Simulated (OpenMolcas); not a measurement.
**Na2 (SMILES [Na][Na]): levels of theory compared**

Wanted: a comparison of 6 runs (B3LYP/6-31G*, r2SCAN/pcseg-2, BLYP/6-311+G**, CCSD/3-21G, CCSD/6-31+G*) of Na2. 

Program for the calculation: OpenMolcas 26.06.

5 further runs of the same task are left out: 5 set aside as unsound or not needed.

### 1 Starting point

Na2 has 2 atoms, charge 0, and is taken as a singlet. As SMILES, `[Na][Na]`. The shape comes from GFN2-xTB, which is rough for such elements, and wasn't checked as a minimum.

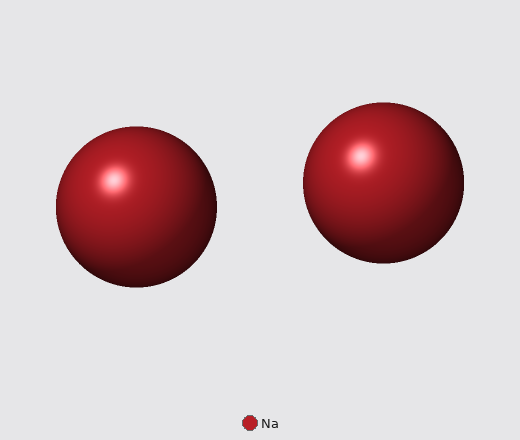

The structure, seen from a chosen angle (sodium red).

### 2 Energy and gradient at B3LYP/6-31G(d) (spherical functions) (run 1)

geom.xyz

```xyz
2

Na     0.000000     0.000000     0.000000
Na     0.000000     0.000000     2.736820
```

job.input

```
&gateway
baslib
$CurrDir
coord
geom.xyz
basis
6-31Gs
group
NoSym
&seward
gridinput
Grid=UltraFine
End of Grid
&scf
ksdft
B3LYP
thresholds
1e-10 1e-07 1e-07 1e-05
prorbitals
1 1
&alaska
```

The basis set 6-31G* is read from a file made from the Basis Set Exchange's data (not shown).

Started as:

```console
$ export MOLCAS_MEM=1860
$ pymolcas job.input > job.log
```

What it wrote:

```text
--- Start Module: gateway ---
[...]
--- Stop Module: gateway /rc=_RC_ALL_IS_WELL_ ---
[...]
      Basis functions           36
[...]
--- Start Module: scf ---
[...]
       Convergence after   8 Iterations
[...]
::    Total KS-DFT energy                            -324.5847217246
[...]
      Total spin, S                                     0.0000000000
[...]
      Total electronic charge=   22.000000
      Total            charge=   -0.000000
[...]
      Dipole Moment (debye):
      Origin of the operator (angstrom)=    0.0000    0.0000    1.3684
                   X=  4.5008E-15               Y= -5.0801E-15               Z=  4.5150E-15           Total=  8.1518E-15
      Quadrupole Moment (debye*angstrom):
[...]
--- Stop Module: scf /rc=_RC_ALL_IS_WELL_ ---
[...]
--- Start Module: alaska ---
[...]
 *              Molecular gradients               *
 **************************************************
  Irreducible representation: a
 ------------------------------------------------------------------------------------------
                              X                       Y                       Z
 ------------------------------------------------------------------------------------------
  NA1               7.25812267278117E-17   -7.88737168255026E-17    8.12324945744614E-03
  NA2              -7.32317480313031E-17    8.01747594324848E-17   -8.12324945744791E-03
 ------------------------------------------------------------------------------------------
--- Stop Module: alaska /rc=_RC_ALL_IS_WELL_ ---
[...]
```

Wall time 3.6 s (1 thread of Arm Neoverse V2, shared host); peak memory 0.37 GiB.

### 3 Energy and forces at B3LYP/6-31G(d) (Cartesian functions) (run 2)

mol.input

```
* Na2 Kohn-Sham DFT
>>> EXPORT MOLCAS_PRINT=2

&GATEWAY
 BasLib = $CurrDir
 Coord
 2
 angstrom
 Na       0.000000       0.000000       0.000000
 Na       0.000000       0.000000       2.736820
 Basis = 6-31Gs
 Group = NoSym

&SEWARD
 GridInput
 Grid=UltraFine
 End of Grid

&SCF
 KSDFT = B3LYP
 Thresholds = 1e-10 1e-07 1e-07 1e-05
 PrOrbitals = 1 1

&ALASKA
```

The basis set 6-31G* is read from a file made from the Basis Set Exchange's data (not shown).

Started as:

```console
$ export MOLCAS_MEM=1860
$ pymolcas mol.input > mol.log
```

What it wrote:

```text
--- Start Module: gateway ---
[...]
--- Stop Module: gateway /rc=_RC_ALL_IS_WELL_ ---
[...]
      Basis functions           38
[...]
--- Start Module: scf ---
[...]
       Convergence after   8 Iterations
[...]
::    Total KS-DFT energy                            -324.5847806189
[...]
      Total spin, S                                     0.0000000000
[...]
      Total electronic charge=   22.000000
      Total            charge=   -0.000000
[...]
      Dipole Moment (debye):
      Origin of the operator (angstrom)=    0.0000    0.0000    1.3684
                   X= -5.4595E-16               Y= -2.6681E-15               Z= -1.1902E-13           Total=  1.1905E-13
      Quadrupole Moment (debye*angstrom):
[...]
--- Stop Module: scf /rc=_RC_ALL_IS_WELL_ ---
[...]
--- Start Module: alaska ---
[...]
 *              Molecular gradients               *
 **************************************************
  Irreducible representation: a
 ------------------------------------------------------------------------------------------
                              X                       Y                       Z
 ------------------------------------------------------------------------------------------
  NA1              -7.45765629018714E-17    1.33801303712875E-16    8.09027587273992E-03
  NA2               7.45765629018711E-17   -1.33204992518008E-16   -8.09027587273992E-03
 ------------------------------------------------------------------------------------------
--- Stop Module: alaska /rc=_RC_ALL_IS_WELL_ ---
[...]
```

Wall time 3.9 s (1 thread of Arm Neoverse V2, shared host); peak memory 0.37 GiB.

Runs 3 to 4 aren't shown in full; the table further down has their settings and results.

### 4 A single-point energy at CCSD/3-21G (run 5)

mol.input

```
>>> EXPORT MOLCAS_PRINT=2

&GATEWAY
 BasLib = $CurrDir
 Coord
 2
 angstrom
 Na       0.000000       0.000000       0.000000
 Na       0.000000       0.000000       2.736820
 Basis = 3-21G
 Group = NoSym

&SEWARD

&SCF
 Thresholds = 1e-10 1e-07 1e-07 1e-05
 PrOrbitals = 1 1

&RASSCF
 FileOrb = $Project.ScfOrb
 Spin = 1
 Nactel = 0 0 0
 Inactive = 11
 Ras2 = 0
 OutOrbitals = Canonical
 OrbListing = Few

&MOTRA
 JobIph
 Frozen = 2

&CCSDT
 CCSD
 Iterations = 80
 Accuracy = 1e-08
 Extrapolation = 5 4
```

The basis set 3-21G is read from a file made from the Basis Set Exchange's data (not shown).

Started as:

```console
$ export MOLCAS_MEM=1860
$ pymolcas mol.input > mol.log
```

What it wrote:

```text
--- Start Module: gateway ---
[...]
--- Stop Module: gateway /rc=_RC_ALL_IS_WELL_ ---
[...]
      Basis functions           26
[...]
       Convergence after   8 Iterations
[...]
::    Total SCF energy                               -321.7032249032
[...]
      Total spin, S                                     0.0000000000
[...]
      Number of active orbitals                  0
[...]
      Spin quantum number                      0.0
[...]
      Active orbitals                            0
[...]
      Number of CSFs                             1
[...]
      Number of root(s) required                 1
[...]
      Convergence after  4 iterations
[...]
      Natural orbitals and occupation numbers for root  1
      ************************************************************************************************************************
      *                                                    Final results                                                     *
      ************************************************************************************************************************
[...]
::    RASSCF root number  1 Total energy:   -321.70322490
[...]
      Total electronic charge=   22.000000
      Total            charge=   -0.000000
[...]
      Dipole Moment (debye):
      Origin of the operator (angstrom)=    0.0000    0.0000    1.3684
                   X=  2.7431E-15               Y=  2.0565E-15               Z= -4.2265E-14           Total=  4.2404E-14
      Quadrupole Moment (debye*angstrom):
[...]
--- Start Module: motra ---
[...]
--- Stop Module: motra /rc=_RC_ALL_IS_WELL_ ---
--- Start Module: ccsdt ---
[...]
      Convergence after                    16  Iterations
      Total energy (diff) :    -321.72891521      -0.00000000
[...]
--- Stop Module: ccsdt /rc=_RC_ALL_IS_WELL_ ---
[...]
```

Run time: 2 s. Hardware: 1 thread of Arm Neoverse V2, shared host; peak memory 0.37 GiB.

### 5 A single-point energy at CCSD/6-31+G(d) (spherical functions) (run 6)

mol.xyz

```xyz
2

Na     0.000000     0.000000     0.000000
Na     0.000000     0.000000     2.736820
```

job.input

```
>>> EXPORT MOLCAS_PRINT=2

&GATEWAY
 BasLib = $CurrDir
 Coord = mol.xyz
 Basis = 6-31pGs
 Group = NoSym

&SEWARD

&SCF
 Thresholds = 1e-10 1e-07 1e-07 1e-05
 PrOrbitals = 1 2

&RASSCF
 FileOrb = $Project.ScfOrb
 Spin = 1
 Nactel = 0 0 0
 Inactive = 11
 Ras2 = 0
 OutOrbitals = Canonical
 OrbListing = Nothing

&MOTRA
 JobIph
 Frozen = 2

&CCSDT
 CCSD
 Iterations = 80
 Accuracy = 1e-08
 Extrapolation = 5 4
```

The basis set 6-31+G* is read from a file made from the Basis Set Exchange's data (not shown).

Started as:

```console
$ export MOLCAS_MEM=1860
$ pymolcas job.input > job.log
```

What it wrote:

```text
--- Start Module: gateway ---
[...]
--- Stop Module: gateway /rc=_RC_ALL_IS_WELL_ ---
[...]
      Basis functions           44
[...]
       Convergence after   8 Iterations
[...]
::    Total SCF energy                               -323.6767138165
[...]
      Total spin, S                                     0.0000000000
[...]
      Number of active orbitals                  0
[...]
      Spin quantum number                      0.0
[...]
      Active orbitals                            0
[...]
      Number of CSFs                             1
[...]
      Number of root(s) required                 1
[...]
      Convergence after  4 iterations
[...]
      Natural orbitals and occupation numbers for root  1
      ************************************************************************************************************************
      *                                                    Final results                                                     *
      ************************************************************************************************************************
[...]
::    RASSCF root number  1 Total energy:   -323.67671382
[...]
      Total electronic charge=   22.000000
      Total            charge=   -0.000000
[...]
      Dipole Moment (debye):
      Origin of the operator (angstrom)=    0.0000    0.0000    1.3684
                   X=  9.5721E-16               Y= -1.7889E-15               Z= -1.0836E-13           Total=  1.0838E-13
      Quadrupole Moment (debye*angstrom):
[...]
--- Start Module: motra ---
[...]
--- Stop Module: motra /rc=_RC_ALL_IS_WELL_ ---
--- Start Module: ccsdt ---
[...]
      Convergence after                    10  Iterations
      Total energy (diff) :    -323.70842761      -0.00000000
[...]
--- Stop Module: ccsdt /rc=_RC_ALL_IS_WELL_ ---
[...]
```

It took 3 s on 1 thread of Arm Neoverse V2, shared host; peak memory 0.38 GiB.

### 6 Overview of the runs

| run | level | Cartesian functions | task | energy (Eh) | dipole moment (D) of the reference | HOMO energy (eV) | LUMO energy (eV) | wall time |
| --- | --- | --- | --- | --- | --- | --- | --- | --- |
| 1 | B3LYP/6-31G* (spherical functions) | no | gradient | -324.584722 | 0.00 | -3.66 | -1.41 | 3.6 s |
| 2 | B3LYP/6-31G* (Cartesian functions) | yes | gradient | -324.584781 | 0.00 | -3.66 | -1.41 | 3.9 s |
| 3 | r2SCAN/pcseg-2 | no | gradient | -324.516867 | 0.00 | -3.22 | -1.50 | 4.2 s |
| 4 | BLYP/6-311+G** | no | gradient | -324.575485 | 0.00 | -3.12 | -1.65 | 5.4 s |
| 5 | CCSD/3-21G | no | energy | -321.728915 | 0.00 | -4.63 | 0.25 | 2 s |
| 6 | CCSD/6-31+G* (spherical functions) | no | energy | -323.708428 | 0.00 | -4.66 | 0.09 | 3 s |

### 7 Results

| quantity | value |
| --- | --- |
| run 6: total energy | -323.70843 Eh |
| run 6: dipole moment (mean-field density) | 0.00 D |
| run 6: HOMO energy (Hartree–Fock orbitals) | -4.66 eV |
| run 6: LUMO energy (Hartree–Fock orbitals) | 0.09 eV |
| run 6: HOMO–LUMO gap (Hartree–Fock orbitals) | 4.75 eV |
| run 6: correlation energy (2 core orbitals frozen) | -31.7 mEh |

What this shows: Over runs 1, 2, 3, 4 the HOMO–LUMO gap runs from 1.47 eV (BLYP/6-311+G**) to 2.26 eV (B3LYP/6-31G*). The two ends differ in method and basis. Totals of different functionals can't be ranked against each other. All runs together took 22 s, the longest 5.4 s.
